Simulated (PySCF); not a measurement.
## Electronic structure of C3H8GaNO in real space

Input file:

```
{"job": {"kind": "uv", "xc": "wB97X-D", "basis": "def2-SVPD", "nstates": 8, "ntriplets": 3}, "charge": 0, "multiplicity": 1}
N     -2.210611     0.015850     0.052151
Ga    -0.413303     0.830180    -0.825547
C      0.893309     0.483762     0.677599
C      2.221655    -0.000536     0.212823
C      1.720065    -1.237652     0.165158
O      0.463952    -0.935085     0.655167
H     -2.929887    -0.199445    -0.636802
H     -2.619868     0.633763     0.751966
H     -1.935813    -0.852409     0.511563
H     -0.178755    -0.118052    -2.018807
H     -1.004368     2.248687    -1.110877
H      0.840116     0.889551     1.690550
H      3.157345     0.472363    -0.008809
H      1.995484    -2.231449    -0.138301
```

Launched as:

```sh
OMP_NUM_THREADS=1 python probes_run.py task.json out
```

Geometry: GFN2-xTB.

The calculation used wB97X-D/def2-SVPD, SCF density, gas phase (PySCF 2.14.0).

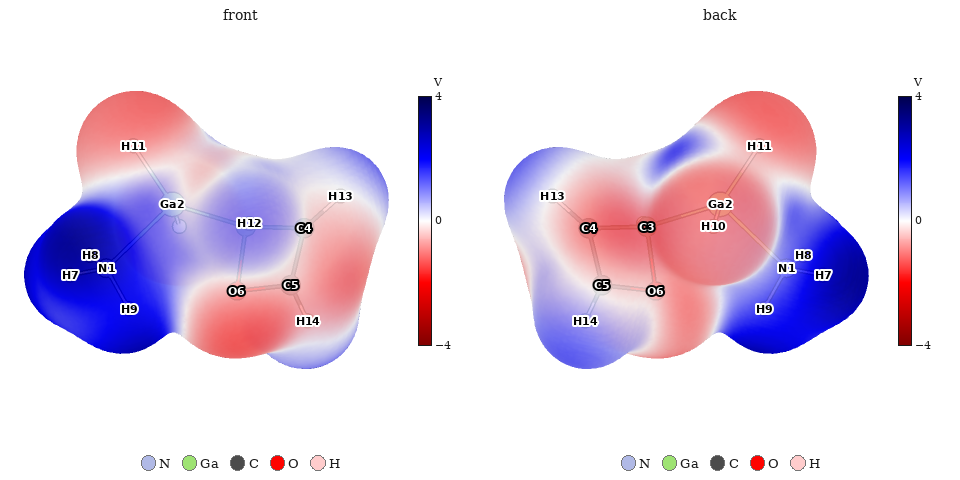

Figure 1. The molecular electrostatic potential painted on the density surface at 0.004 e/bohr³, seen from the front and from behind; the colour scale runs from red (negative) to blue (positive).

**Where is the surface potential most negative and most positive?**

The most negative region (about −1.4 V) lies over O6, the most positive (about +3.2 V) over H7 and H8. O6 is a likely acceptor of a hydrogen bond.

**How polar is the molecule by this calculation?**

Its dipole moment is 3.81 D.

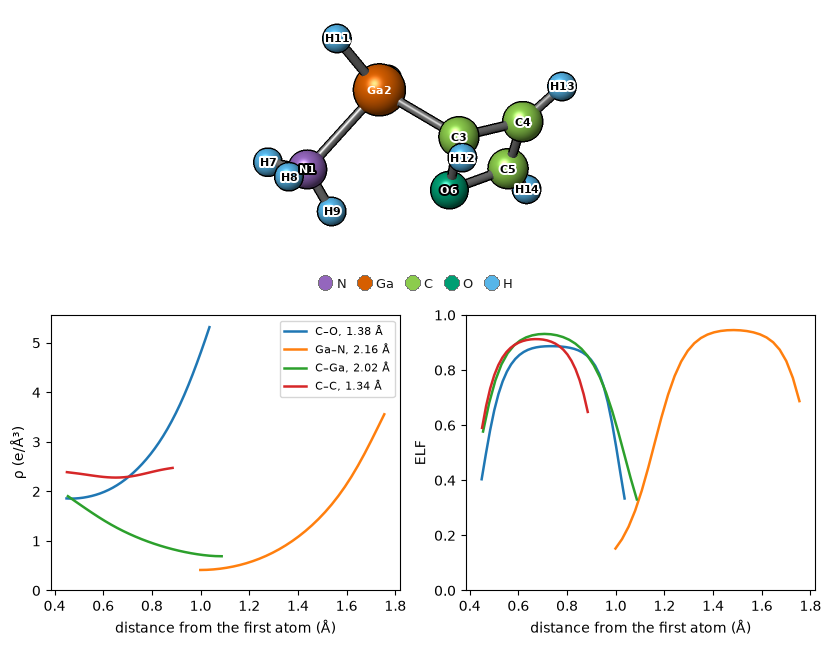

Figure 2. Total electron density and ELF along straight lines between neighbouring atoms. The curves leave out the atomic cores. The structure is drawn too.

**Compare the contacts.**

C–O (1.38 Å): the density is about 2.2 e/Å³ at the midpoint, with its minimum of 1.9 e/Å³ about 0.5 Å from C; the ELF peaks at about 0.90 between the atoms, as expected for a polar covalent bond.
Ga–N (2.16 Å): the density is about 0.44 e/Å³ at the midpoint; the ELF peaks at about 0.95 in the valence shell of N, 0.7 Å from its nucleus, and is about 0.30 at the midpoint.
C–Ga (2.02 Å): ρ at the midpoint is about 0.72 e/Å³; the ELF peaks at about 0.95 in the valence shell of C, 0.7 Å from its nucleus, and is about 0.55 at the midpoint.
C–C (1.34 Å): the density is about 2.3 e/Å³ at the midpoint; the ELF peaks at about 0.90 between the atoms; a multiple bond.

Cost: the TDDFT wB97X-D/def2-SVPD run behind this (14 atoms in its input) took 87 s (wall time) on one thread of Arm Neoverse N1, with a peak memory of 0.91 GiB. The host was shared with other jobs, which can slow a run.
